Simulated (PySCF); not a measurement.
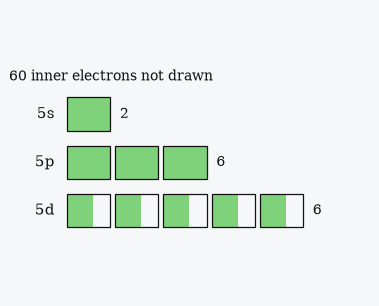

Fig. 1: The outer shells of the nominal configuration: a box for each of the 2l + 1 orbitals, shaded by the share of the shell that is filled, with the electron count at the right.

Atomic calculation for Ir³⁺

- system: Ir³⁺, configuration 1s2 2s2 2p6 3s2 3p6 3d10 4s2 4p6 4d10 4f14 5s2 5p6 5d6, multiplicity 5.
- method: unrestricted PBE, aug-cc-pVDZ-PP with ECP60, scalar-relativistic core potential (PySCF)

Summary:

- outcome: converged
- total energy (valence electrons, under a core potential): −102.370378 hartree
- ⟨S²⟩: 6.001
- ⟨L²⟩: 6.02
- SCF iterations: 5
- hardware: 1 CPU thread, shared host
- CPU time: 0.66 s (integrals apart)

Input:
```python
from pyscf import gto, scf, dft, mp, cc
mol = gto.M(atom="Ir 0 0 0", charge=3, spin=4, symmetry="D2h",
            basis="aug-cc-pVDZ-PP",
            ecp="aug-cc-pVDZ-PP")
mf = dft.UKS(mol, xc="PBE")
mf.irrep_nelec = {'Ag': (3, 1), 'B1g': (1, 1), 'B2g': (1, 0), 'B3g': (1, 0), 'B1u': (1, 1), 'B2u': (1, 1), 'B3u': (1, 1)}
mf.kernel()
```

The script is an equivalent of what the driver set up; the driver started from orbitals of its own, so the log can be shorter than this script's would be, and it computed the properties (radii, ⟨L²⟩, response) afterwards. It held the occupations shell by shell, which the script's counts by irreducible representation don't always enforce.

Log (extracts):
```
damping factor = 0
level_shift factor = 0
DIIS = <class 'pyscf.scf.diis.CDIIS'>
diis_start_cycle = 1
diis_space = 10
diis_damp = 0
SCF conv_tol = 1e-09
SCF conv_tol_grad = None
number electrons alpha = 9  beta = 5
XC functionals = PBE
    J. P. Perdew, K. Burke, and M. Ernzerhof.,  Phys. Rev. Lett. 77, 3865 (1996)
    J. P. Perdew, K. Burke, and M. Ernzerhof.,  Phys. Rev. Lett. 78, 1396 (1997)
    J. P. Perdew, K. Burke, and M. Ernzerhof.,  Phys. Rev. Lett. 77, 3865 (1996)
    J. P. Perdew, K. Burke, and M. Ernzerhof.,  Phys. Rev. Lett. 78, 1396 (1997)
cycle= 1 E= -102.370319423416  delta_E= -0.00686  |g|= 0.0128  |ddm|= 0.175
cycle= 2 E= -102.370366325272  delta_E= -4.69e-05  |g|= 0.00593  |ddm|= 0.0147
cycle= 3 E= -102.370378001591  delta_E= -1.17e-05  |g|= 0.000805  |ddm|= 0.00717
cycle= 4 E= -102.370378209045  delta_E= -2.07e-07  |g|= 2.27e-05  |ddm|= 0.000933
cycle= 5 E= -102.370378209235  delta_E= -1.9e-10  |g|= 1.5e-06  |ddm|= 2.43e-05
converged SCF energy = -102.370378209235  <S^2> = 6.0005269  2S+1 = 5.0002107
```

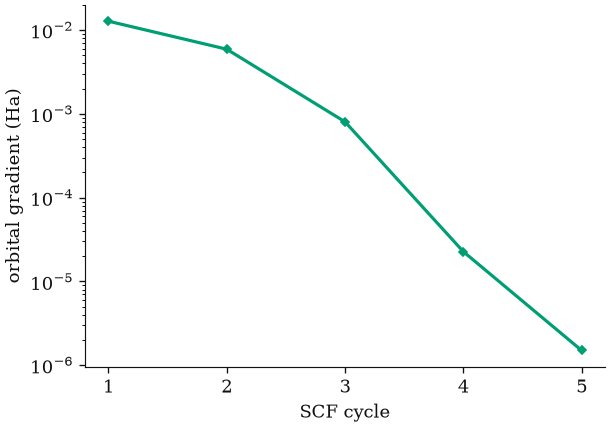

Fig. 2: Convergence: orbital gradient against the SCF cycle. The residual falls at every step. It goes from 0.013 to 1.5×10⁻⁶ in 5 steps.

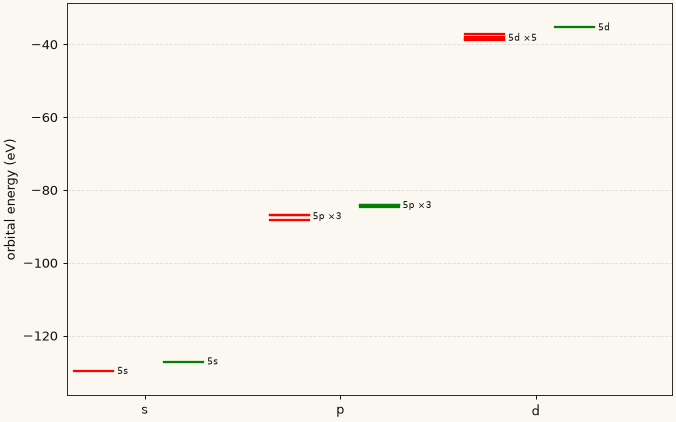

Fig. 3: Orbital energies of the mean field, from the top down to −129.8 eV, by angular momentum, α spin at the left of each column and β at the right; ×n counts the orbitals under one label. The highest filled orbital is 5d β at −35.3 eV, the lowest empty one d β at −35.1 eV.
